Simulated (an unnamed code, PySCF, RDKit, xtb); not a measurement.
# Isomers of C2H8OSi3, a sample narrowed down

Which of a sample of isomers of C2H8OSi3 is the most stable in the gas at 298.15 K, and what are its properties? The sample is small against all isomers, and the most stable one of this formula need not be in it.

Plan: many cheap relaxations first (GFN2-xTB), then density-functional screening, relaxation at B3LYP/def2-SVP, vibrations (at GFN2-xTB) and a final energy. The numbers are computed, not measured.

## (1) Candidates

Isomers were taken from a list of plausible structures; this is a sample, not all of them. That gives 4 candidates.

| label | SMILES | spin |
| --- | --- | --- |
| c188 | C#C[SiH2][SiH2]O[SiH3] | singlet |
| c209 | C#C[SiH2]O[SiH2][SiH3] | singlet |
| c337 | O=C1C[SiH2][SiH2][SiH2]1 | singlet |
| c837 | O[SiH2][SiH2]C#C[SiH3] | singlet |

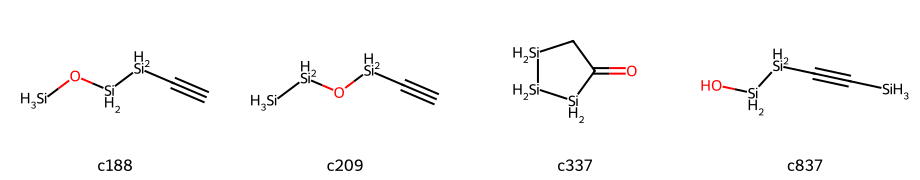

Structural formulas of the candidates.

Candidates are built by distance geometry, with a force field where one applies, in up to four conformers (letters a to d).

## (2) Search with GFN2-xTB

All 11 starts are relaxed the same way. One of them, c837b (taken from a list of plausible isomers, embedded by distance geometry and MMFF94), in full:

start.xyz

```xyz
14
c837b
C     -0.692049     1.521313     0.209917
C     -0.292871     2.531425    -0.248478
O     -2.719267    -2.910352     0.054466
Si    -2.247273    -1.476596    -0.553947
Si    -1.177221    -0.106770     1.031917
Si     0.228355     4.164804    -1.092029
H     -3.113179    -3.517099    -0.581991
H     -3.408026    -0.762200    -1.152708
H     -1.284214    -1.770075    -1.677056
H     -0.032421    -0.742968     1.627956
H     -2.141548     0.221080     2.133060
H     -0.898209     5.064141    -1.247734
H      1.239716     4.856581    -0.223812
H      0.844579     3.926895    -2.391859
```

On the command line:

```console
$ xtb start.xyz --gfn 2 --opt
```

Log, cut to the lines that bear on the results:

```text
* xtb version 6.7.1
[...]
          :  # basis functions                  50          :
[...]
          :  # electrons                        34          :
[...]
          :  Hamiltonian                  GFN2-xTB          :
[...]
          :  net charge                          0          :
          :  unpaired electrons                  0          :
[...]
   *** convergence criteria satisfied after 14 iterations ***
[...]
   *** GEOMETRY OPTIMIZATION CONVERGED AFTER 11 ITERATIONS ***
[...]
   *** convergence criteria satisfied after 3 iterations ***
[...]
         ::                     SUMMARY                     ::
         :::::::::::::::::::::::::::::::::::::::::::::::::::::
         :: total energy             -17.584813685966 Eh    ::
         :: gradient norm              0.000823046980 Eh/a0 ::
         :: HOMO-LUMO gap              3.641092405726 eV    ::
         ::.................................................::
         :: SCC energy               -17.822448495192 Eh    ::
         :: -> isotropic ES            0.055602355274 Eh    ::
         :: -> anisotropic ES          0.001273420062 Eh    ::
         :: -> anisotropic XC          0.010935926244 Eh    ::
         :: -> dispersion             -0.010023028633 Eh    ::
         :: repulsion energy           0.237634809227 Eh    ::
         :: add. restraining           0.000000000000 Eh    ::
         :: total charge               0.000000000000 e     ::
         :::::::::::::::::::::::::::::::::::::::::::::::::::::
[...]
        17        2.0000           -0.3602984              -9.8042 (HOMO)
        18                         -0.2264908              -6.1631 (LUMO)
[...]
          | TOTAL ENERGY              -17.584813685966 Eh   |
          | GRADIENT NORM               0.000823046980 Eh/α |
          | HOMO-LUMO GAP               3.641092405726 eV   |
           -------------------------------------------------
[...]
```

## (3) The minima found

11 of the 11 relaxations converged. 11 distinct structures remain:

| label | start | SMILES after | spin | energy (kcal/mol) |
| --- | --- | --- | --- | --- |
| c188d | drawn | C#C[SiH2][SiH2]O[SiH3] | singlet | 0.0 |
| c188c | drawn | C#C[SiH2][SiH2]O[SiH3] | singlet | 0.0 |
| c188a | drawn | C#C[SiH2][SiH2]O[SiH3] | singlet | 0.2 |
| c188b | drawn | C#C[SiH2][SiH2]O[SiH3] | singlet | 0.3 |
| c209a | drawn | C#C[SiH2]O[SiH2][SiH3] | singlet | 1.9 |
| c209b | drawn | C#C[SiH2]O[SiH2][SiH3] | singlet | 2.2 |
| c209c | drawn | C#C[SiH2]O[SiH2][SiH3] | singlet | 2.3 |
| c837b | drawn | O[SiH2][SiH2]C#C[SiH3] | singlet | 34.2 |
| c837a | drawn | O[SiH2][SiH2]C#C[SiH3] | singlet | 35.2 |
| c837c | drawn | O[SiH2][SiH2]C#C[SiH3] | singlet | 35.7 |
| c337a | drawn | O=C1C[SiH2][SiH2][SiH2]1 | singlet | 50.7 |

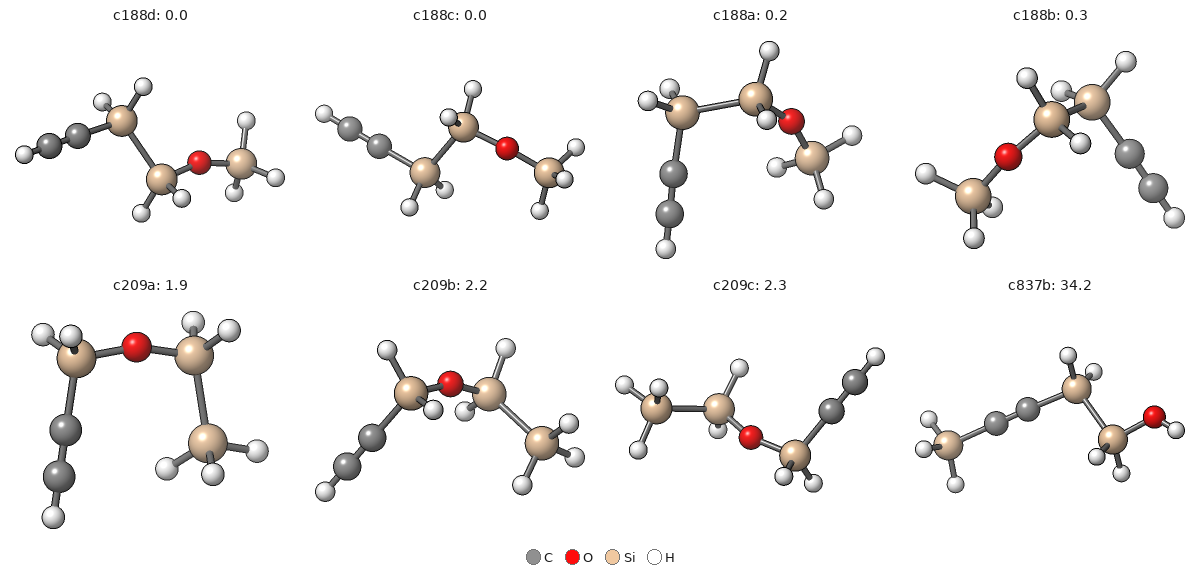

The 8 lowest minima that did not fall apart, with their GFN2-xTB energies in kcal/mol.

## (4) Second filter: single points

A choice of the minima (the low ones first, few conformers of a pattern, up to a cap) and the lowest that fell apart get a single point at r2SCAN-D4/def2-SVP on the tight-binding geometry, and one at HF/STO-3G for comparison. The lowest singlets are also tried as triplets at the same geometry (label ending in t). Within 30 kcal/mol but not screened, among others: c188a, c188b, c209c. The first, c188d:

input.yaml

```yaml
crystal:
  periodic: [false, false, false]
  atoms:
    - symbol: C
      position_ang: [-2.906700, 2.094781, -0.695073]
    - symbol: C
      position_ang: [-1.809273, 1.620577, -0.824099]
    - symbol: O
      position_ang: [1.351579, -1.797351, -0.327168]
    - symbol: Si
      position_ang: [-0.125530, 0.871915, -1.018252]
    - symbol: Si
      position_ang: [-0.168272, -1.248918, -0.119777]
    - symbol: Si
      position_ang: [2.610732, -2.808391, -0.266906]
    - symbol: H
      position_ang: [-3.865778, 2.514330, -0.583185]
    - symbol: H
      position_ang: [0.169392, 0.946735, -2.461598]
    - symbol: H
      position_ang: [0.796470, 1.818343, -0.362467]
    - symbol: H
      position_ang: [-1.047994, -2.216399, -0.789158]
    - symbol: H
      position_ang: [-0.444893, -1.340797, 1.319974]
    - symbol: H
      position_ang: [2.260558, -4.009075, -1.022814]
    - symbol: H
      position_ang: [2.871010, -3.120942, 1.136736]
    - symbol: H
      position_ang: [3.696050, -2.051387, -0.885064]
basis:
  gaussian: {orbitals: def2-SVP}
hamiltonian: {xc: r2scan, dispersion: d4}
scf: {lower_state_search: "off"}
```

On the command line:

```console
$ dft run input.yaml --threads 4 --pin off --max-ram 7830MiB --events-out events.jsonl --progress --plain --runs-dir runs
```

Log, cut to the lines that bear on the results:

```text
Warning: RAYON_NUM_THREADS=4 ignored (pool sized by the plan → 4); use --threads N
Functional definition: r2SCAN
  name "r2SCAN"
[...]
1511 factors; their error is unknown
[...]
mean field -27868.62742800 eV, -1024.1531679449 hartree, gradient 2.2e-6 eV, S^2 0.000000; 0 other end points of the search recorded, 0 dependent functions left out
reference -27868.62744182 eV, -1024.1531684529 hartree; 35, 35 occupied and 101, 101 virtual orbitals, 1511 factors
Total energy: -27868.71748049 eV, -1024.1564773130 hartree
Checks for a lower state left out: stability, starts, cluster_reference, orbital_swaps, neighbouring_geometries, increment
```

It took 1.7 s on 4 threads of Arm Neoverse V1, shared host; peak memory 0.17 GiB.

Relative energies in kcal/mol, each column from its lowest structure that stays in one piece:

| label | SMILES | spin | GFN2-xTB | HF/STO-3G | r2SCAN-D4/def2-SVP |
| --- | --- | --- | --- | --- | --- |
| c209a | C#C[SiH2]O[SiH2][SiH3] | singlet | 1.9 | 0.2 | 0.0 |
| c209b | C#C[SiH2]O[SiH2][SiH3] | singlet | 2.2 | 0.0 | 0.7 |
| c188d | C#C[SiH2][SiH2]O[SiH3] | singlet | 0.0 | 2.4 | 3.8 |
| c188c | C#C[SiH2][SiH2]O[SiH3] | singlet | 0.0 | 3.5 | 3.9 |
| c209at | C#C[SiH2]O[SiH2][SiH3] | triplet | – | – | 115.5 |
| c188dt | C#C[SiH2][SiH2]O[SiH3] | triplet | – | – | 120.3 |

## (5) Third filter: density-functional geometries

3 candidates are relaxed at B3LYP/def2-SVP (chosen among the lowest in one piece, one conformer a pattern, with other spins of them). The first, c209a:

input.yaml

```yaml
crystal:
  periodic: [false, false, false]
  atoms:
    - {symbol: C, position_ang: [-3.418329, -0.676989, 0.272072]}
    - {symbol: C, position_ang: [-2.552875, -0.188281, 0.948274]}
    - {symbol: O, position_ang: [0.177260, 0.516390, 1.139270]}
    - {symbol: Si, position_ang: [-1.206365, 0.560370, 1.979956]}
    - {symbol: Si, position_ang: [1.200183, 0.469329, -0.126600]}
    - {symbol: Si, position_ang: [0.094172, -0.342088, -1.972676]}
    - {symbol: H, position_ang: [-4.177575, -1.106121, -0.317249]}
    - {symbol: H, position_ang: [-1.512706, 1.966916, 2.240903]}
    - {symbol: H, position_ang: [-0.966917, -0.253795, 3.170732]}
    - {symbol: H, position_ang: [2.302485, -0.359961, 0.376574]}
    - {symbol: H, position_ang: [1.694685, 1.848564, -0.242743]}
    - {symbol: H, position_ang: [-1.138385, 0.383451, -2.304887]}
    - {symbol: H, position_ang: [0.954911, -0.247930, -3.159756]}
    - {symbol: H, position_ang: [-0.290355, -1.755235, -1.864188]}
basis:
  gaussian: {orbitals: def2-SVP}
magnetization: {spin_polarized: false}
hamiltonian: {xc: {name: B3LYP}}
scf: {lower_state_search: off}
relax: {f_tol: 0.006}
```

On the command line:

```console
$ dft run input.yaml --threads 4 --pin off --max-ram 7830MiB --events-out events.jsonl --progress --plain --runs-dir runs
```

Log, cut to the lines that bear on the results:

```text
Warning: RAYON_NUM_THREADS=4 ignored (pool sized by the plan → 4); use --threads N
[...]
Functional definition: B3LYP
  name "B3LYP"
[...]
1421 factors; integrals over basis functions are off by at most 5.6e-4 eV
[...]
mean field -27875.16915639 eV, -1024.3935720292 hartree, gradient 1.6e-6 eV, S^2 0.000000; 0 other end points of the search recorded, 0 dependent functions left out
[...]
Atom 10 at     1.476043     1.954560    -0.347387 Å, force     0.000675     0.001503     0.000676 eV/Å
Atom 11 at    -1.025925     0.342215    -2.465085 Å, force    -0.000052    -0.000428     0.000232 eV/Å
Atom 12 at     1.194232    -0.304102    -3.195962 Å, force    -0.000683     0.000320     0.000564 eV/Å
Atom 13 at    -0.141138    -1.843776    -1.879177 Å, force    -0.000195    -0.000172    -0.000867 eV/Å
Dipole moment:    -0.137477    -0.009851    -0.086652 e Å
Checks for a lower state left out: stability, starts, cluster_reference, orbital_swaps, neighbouring_geometries, increment
```

It took 59 s on 4 threads of Arm Neoverse V1, shared host; peak memory 0.31 GiB.

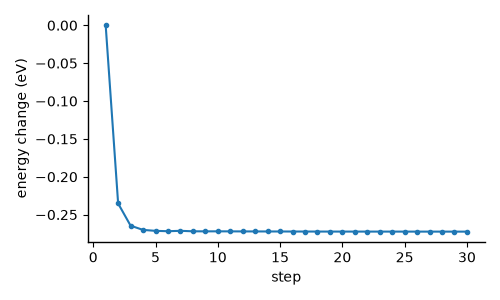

Energy along the run, all evaluated steps.

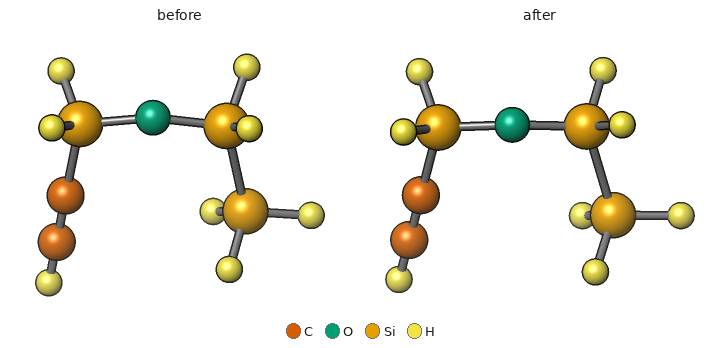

Before and after, at one scale.

After the run. Bond lengths: C1–C2 1.218 Å, C2–Si4 1.841 Å, O3–Si4 1.652 Å, O3–Si5 1.667 Å, Si5–Si6 2.361 Å, C1–H7 1.075 Å, Si4–H8 1.488 Å, Si4–H9 1.485 Å, Si5–H10 1.492 Å, Si5–H11 1.496 Å, Si6–H12 1.493 Å, Si6–H13 1.496 Å, Si6–H14 1.493 Å. Some angles: C1–C2–Si4 179.8°, C2–Si4–O3 110.3°, Si4–O3–Si5 154.3°, O3–Si5–Si6 111.9°, C2–C1–H7 180.0°, C2–Si4–H8 108.4°, C2–Si4–H9 108.9°, O3–Si4–H8 110.3°, O3–Si4–H9 108.6°, O3–Si5–H10 107.8°.

## (6) The relaxed candidates

| label | spin | r2SCAN-D4/def2-SVP (kcal/mol) | B3LYP/def2-SVP, relaxed (kcal/mol) | time |
| --- | --- | --- | --- | --- |
| c209a | singlet | 0.0 | 0.0 | 59 s |
| c188d | singlet | 3.8 | 2.0 | 25 s |
| c209at | triplet | 115.5 | 87.3 | 4.5 min |

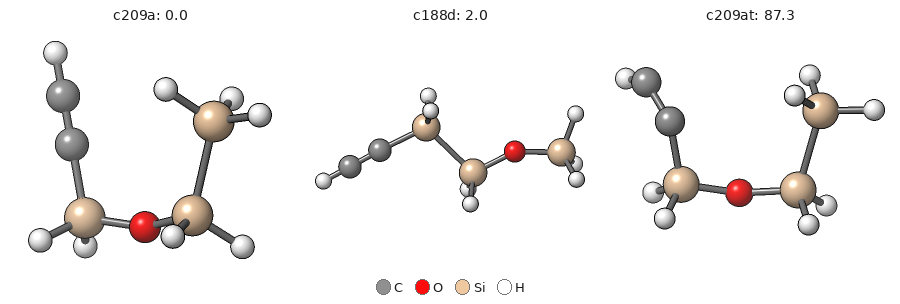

The relaxed structures, with energies at B3LYP/def2-SVP in kcal/mol.

## (7) Are they minima? Harmonic frequencies

The lowest few in one piece go on as finalists. In this search the thermal terms come from GFN2-xTB at its own nearest minimum. The first, c209a:

start.xyz

```xyz
14
c209a
C     -3.561328    -0.570060     0.372833
C     -2.628160    -0.151120     1.034105
O      0.196139     0.327101     1.202019
Si    -1.221264     0.484630     2.036731
Si     1.182748     0.504271    -0.130086
Si     0.206259    -0.405670    -2.077679
H     -4.385245    -0.940515    -0.210472
H     -1.478074     1.916347     2.350835
H     -1.124704    -0.309577     3.287328
H      2.470605    -0.189684     0.161680
H      1.476043     1.954560    -0.347387
H     -1.025925     0.342215    -2.465085
H      1.194232    -0.304102    -3.195962
H     -0.141138    -1.843776    -1.879177
```

On the command line:

```console
$ xtb start.xyz --gfn 2 --ohess tight
```

Log, cut to the lines that bear on the results:

```text
[...]
         ::                     SUMMARY                     ::
         :::::::::::::::::::::::::::::::::::::::::::::::::::::
         :: total energy             -17.636376556199 Eh    ::
         :: gradient norm              0.000292386823 Eh/a0 ::
         :: HOMO-LUMO gap              4.058375372866 eV    ::
         ::.................................................::
         :: SCC energy               -17.883004986589 Eh    ::
         :: -> isotropic ES            0.056074996402 Eh    ::
         :: -> anisotropic ES         -0.001000523720 Eh    ::
         :: -> anisotropic XC          0.011670694080 Eh    ::
         :: -> dispersion             -0.011484526698 Eh    ::
         :: repulsion energy           0.246628430390 Eh    ::
         :: add. restraining           0.000000000000 Eh    ::
         :: total charge               0.000000000000 e     ::
         :::::::::::::::::::::::::::::::::::::::::::::::::::::
[...]
          | TOTAL ENERGY              -17.636376556186 Eh   |
          | TOTAL ENTHALPY            -17.545099547300 Eh   |
          | TOTAL FREE ENERGY         -17.594755192061 Eh   |
          | GRADIENT NORM               0.000292405199 Eh/α |
[...]
```

## (8) Thermal terms of the finalists

As xtb prints them, at 298.15 K, with its own treatment of low modes:

| label | SMILES | spin | lowest mode (cm⁻¹) | zero-point (kcal/mol) | G − E (kcal/mol) |
| --- | --- | --- | --- | --- | --- |
| c209a | C#C[SiH2]O[SiH2][SiH3] | singlet | 11 | 49.6 | 26.1 |
| c188d | C#C[SiH2][SiH2]O[SiH3] | singlet | 16i | 49.5 | 25.8 |
| c209at | [CH][C][SiH2][O][SiH2][SiH3] ‡ | triplet | 13 | 48.8 | 25.3 |

‡ marks the bonded skeleton alone, with all bonds drawn single: no Lewis structure was assigned that passes a check against the bond lengths.

c188d keeps an imaginary mode, a small one that points to a nearly free motion; the harmonic terms are rough for it.

## (9) Last filter: a higher level

Single points at CCSD(T)/def2-SVP + MP2/def2-TZVPP - MP2/def2-SVP on the refined geometries decide the order.

c209a, CCSD(T)/def2-SVP:

input.yaml

```yaml
crystal:
  periodic: [false, false, false]
  atoms:
    - {symbol: C, position_ang: [-3.561328, -0.570060, 0.372833]}
    - {symbol: C, position_ang: [-2.628160, -0.151120, 1.034105]}
    - {symbol: O, position_ang: [0.196139, 0.327101, 1.202019]}
    - {symbol: Si, position_ang: [-1.221264, 0.484630, 2.036731]}
    - {symbol: Si, position_ang: [1.182748, 0.504271, -0.130086]}
    - {symbol: Si, position_ang: [0.206259, -0.405670, -2.077679]}
    - {symbol: H, position_ang: [-4.385245, -0.940515, -0.210472]}
    - {symbol: H, position_ang: [-1.478074, 1.916347, 2.350835]}
    - {symbol: H, position_ang: [-1.124704, -0.309577, 3.287328]}
    - {symbol: H, position_ang: [2.470605, -0.189684, 0.161680]}
    - {symbol: H, position_ang: [1.476043, 1.954560, -0.347387]}
    - {symbol: H, position_ang: [-1.025925, 0.342215, -2.465085]}
    - {symbol: H, position_ang: [1.194232, -0.304102, -3.195962]}
    - {symbol: H, position_ang: [-0.141138, -1.843776, -1.879177]}
basis:
  gaussian:
    orbitals: def2-SVP
correlation:
  method: ccsd_t
  frozen_orbitals: {C: 1, O: 1, H: 0, Si: 5}
```

On the command line:

```console
$ dft run input.yaml --threads 4 --pin off --max-ram 7830MiB --events-out events.jsonl --progress --plain --runs-dir runs
```

Log, cut to the lines that bear on the results:

```text
Warning: RAYON_NUM_THREADS=4 ignored (pool sized by the plan → 4); use --threads N
Functional definition: HF
  name "HF"
[...]
1329 factors; integrals over basis functions are off by at most 1.1e-3 eV
[...]
mean field -27801.53544928 eV, -1021.6875832033 hartree, gradient 1.3e-6 eV, S^2 0.000000; 0 other end points of the search recorded, 0 dependent functions left out
18 core orbitals not correlated: weight in the atoms' cores, before any rotation towards them, 1.000 or more for the frozen orbitals, at most 0.000 for the correlated occupied ones
reference -27801.53544928 eV, -1021.6875832033 hartree; 17, 17 occupied and 101, 101 virtual orbitals, 1329 factors
second order -19.66976354 eV of doubles, -0.00000000 eV of singles
cycle   1  -20.69764166 eV  change    -1.0e0 eV  update   1.2e-1
[...]
cycle  10  -21.59848398 eV  change   -2.8e-6 eV  update   7.6e-6
perturbative correction -0.68836577 eV, -0.0252969753 hartree
Total energy: -27823.82229902 eV, -1022.5066098250 hartree
```

It took 14 s on 4 threads of Arm Neoverse V1, shared host; peak memory 0.84 GiB.

## (10) c209a at MP2/def2-TZVPP

input.yaml

```yaml
basis:
  gaussian: {orbitals: def2-TZVPP}
crystal:
  periodic: [false, false, false]
  atoms:
    - symbol: C
      position_ang: [-3.561328, -0.570060, 0.372833]
    - symbol: C
      position_ang: [-2.628160, -0.151120, 1.034105]
    - symbol: O
      position_ang: [0.196139, 0.327101, 1.202019]
    - symbol: Si
      position_ang: [-1.221264, 0.484630, 2.036731]
    - symbol: Si
      position_ang: [1.182748, 0.504271, -0.130086]
    - symbol: Si
      position_ang: [0.206259, -0.405670, -2.077679]
    - symbol: H
      position_ang: [-4.385245, -0.940515, -0.210472]
    - symbol: H
      position_ang: [-1.478074, 1.916347, 2.350835]
    - symbol: H
      position_ang: [-1.124704, -0.309577, 3.287328]
    - symbol: H
      position_ang: [2.470605, -0.189684, 0.161680]
    - symbol: H
      position_ang: [1.476043, 1.954560, -0.347387]
    - symbol: H
      position_ang: [-1.025925, 0.342215, -2.465085]
    - symbol: H
      position_ang: [1.194232, -0.304102, -3.195962]
    - symbol: H
      position_ang: [-0.141138, -1.843776, -1.879177]
magnetization: {spin_polarized: false}
correlation: {method: mp2, frozen_orbitals: {C: 1, O: 1, H: 0, Si: 5}}
```

On the command line:

```console
$ dft run input.yaml --threads 4 --pin off --max-ram 7830MiB --events-out events.jsonl --progress --plain --runs-dir runs
```

Log, cut to the lines that bear on the results:

```text
Warning: RAYON_NUM_THREADS=4 ignored (pool sized by the plan → 4); use --threads N
[... 2 set-up lines as earlier in the session ...]
[...]
1920 factors; integrals over basis functions are off by at most 8.0e-4 eV
[...]
mean field -27815.17028437 eV, -1022.1886541509 hartree, gradient 2.7e-6 eV, S^2 0.000000; 0 other end points of the search recorded, 0 dependent functions left out
18 core orbitals not correlated: weight in the atoms' cores, before any rotation towards them, 1.000 or more for the frozen orbitals, at most 0.000 for the correlated occupied ones
reference -27815.17028437 eV, -1022.1886541509 hartree; 17, 17 occupied and 296, 296 virtual orbitals, 1920 factors
second order -24.53455038 eV of doubles, -0.00000000 eV of singles
Total energy: -27839.70483474 eV, -1023.0902822471 hartree
```

Run time: 7.8 s. Hardware: 4 threads of Arm Neoverse V1, shared host; peak memory 1 GiB.

## (11) c188d at CCSD(T)/def2-SVP

input.yaml

```yaml
crystal:
  periodic: [false, false, false]
  atoms:
    - {symbol: C, position_ang: [-3.032580, 2.037422, -0.641653]}
    - {symbol: C, position_ang: [-1.887906, 1.661761, -0.822006]}
    - {symbol: O, position_ang: [1.480746, -1.729204, -0.401012]}
    - {symbol: Si, position_ang: [-0.177802, 1.023576, -1.059698]}
    - {symbol: Si, position_ang: [-0.069760, -1.162187, -0.181298]}
    - {symbol: Si, position_ang: [2.642383, -2.904316, -0.240687]}
    - {symbol: H, position_ang: [-4.040790, 2.376969, -0.486341]}
    - {symbol: H, position_ang: [0.150041, 1.022550, -2.515397]}
    - {symbol: H, position_ang: [0.785371, 1.921038, -0.357255]}
    - {symbol: H, position_ang: [-1.046798, -2.050892, -0.881578]}
    - {symbol: H, position_ang: [-0.413426, -1.153762, 1.273610]}
    - {symbol: H, position_ang: [2.234218, -4.140729, -0.969943]}
    - {symbol: H, position_ang: [2.848190, -3.238208, 1.199275]}
    - {symbol: H, position_ang: [3.915463, -2.390596, -0.814868]}
basis:
  gaussian:
    orbitals: def2-SVP
correlation:
  method: ccsd_t
  frozen_orbitals: {C: 1, O: 1, H: 0, Si: 5}
```

On the command line:

```console
$ dft run input.yaml --threads 4 --pin off --max-ram 7830MiB --events-out events.jsonl --progress --plain --runs-dir runs
```

Log, cut to the lines that bear on the results:

```text
Warning: RAYON_NUM_THREADS=4 ignored (pool sized by the plan → 4); use --threads N
[... 2 set-up lines as earlier in the session ...]
[...]
1328 factors; integrals over basis functions are off by at most 1.3e-3 eV
[...]
mean field -27801.45571219 eV, -1021.6846529195 hartree, gradient 2.3e-6 eV, S^2 0.000000; 0 other end points of the search recorded, 0 dependent functions left out
18 core orbitals not correlated: weight in the atoms' cores, before any rotation towards them, 1.000 or more for the frozen orbitals, at most 0.000 for the correlated occupied ones
reference -27801.45571219 eV, -1021.6846529195 hartree; 17, 17 occupied and 101, 101 virtual orbitals, 1328 factors
second order -19.65776749 eV of doubles, -0.00000000 eV of singles
cycle   1  -20.67815031 eV  change    -1.0e0 eV  update   1.2e-1
[...]
cycle  10  -21.58036053 eV  change   -5.4e-6 eV  update   8.3e-6
perturbative correction -0.68718740 eV, -0.0252536710 hartree
Total energy: -27823.72326012 eV, -1022.5029702125 hartree
```

It took 14 s on 4 threads of Arm Neoverse V1, shared host; peak memory 0.83 GiB.

[end of part 1 of 2]
